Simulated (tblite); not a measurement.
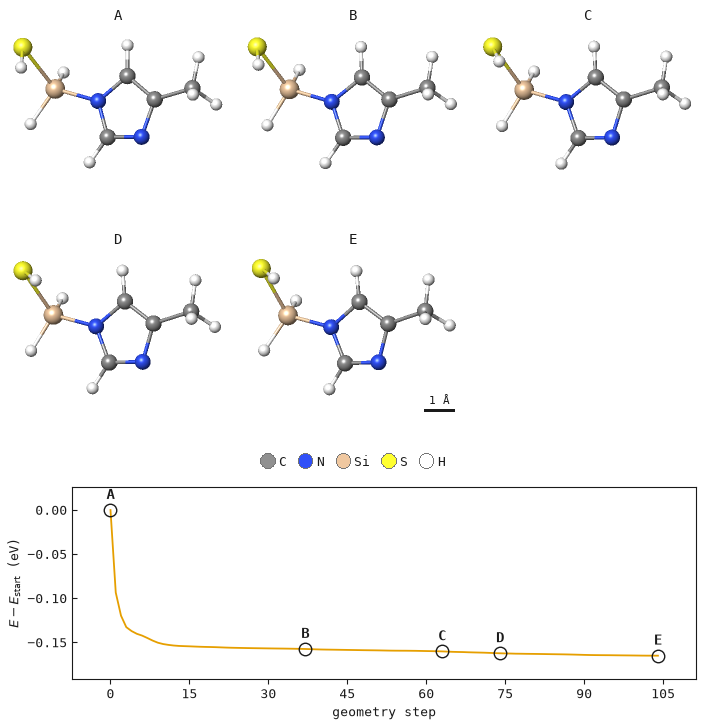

Frames of a relaxation of C4H8N2SSi, marked on the history of the run. A ball-and-stick model, seen at a tilt.

The calculation used GFN2-xTB geometry optimisation, gas phase in tblite. 

> What happens along the run?

Over 104 geometry steps the energy falls by 0.165 eV. The atom that moves furthest after the best rigid fit is an H atom (0.76 Å). Largest moves by element: H 0.76 Å, C 0.19 Å, N 0.18 Å, S 0.17 Å, Si 0.12 Å. Near-neighbour distances that change, for instance: C–C 1.401 → 1.361 Å, H–Si 1.481 → 1.455 Å, C–N 1.359 → 1.381 Å, C–C 1.465 → 1.486 Å. Among the angles between lasting bonds that change: H–Si–H 109.1° → 115.9°, C–N–C 109.3° → 104.5°, N–Si–H 109.8° → 105.6°. Among other motions, torsion angles change about S–Si by about 20°. The run took 0.67 s on 1 thread of Arm Neoverse V2, on a shared host. From step 0 to 37: an H atom moves most (0.13 Å), energy −0.157 eV. From step 37 to 63: an H atom moves most (0.23 Å), energy −0.003 eV. From step 63 to 74: an H atom moves most (0.28 Å), energy −0.002 eV. From step 74 to 104: the S atom moves most (0.14 Å), energy −0.003 eV.
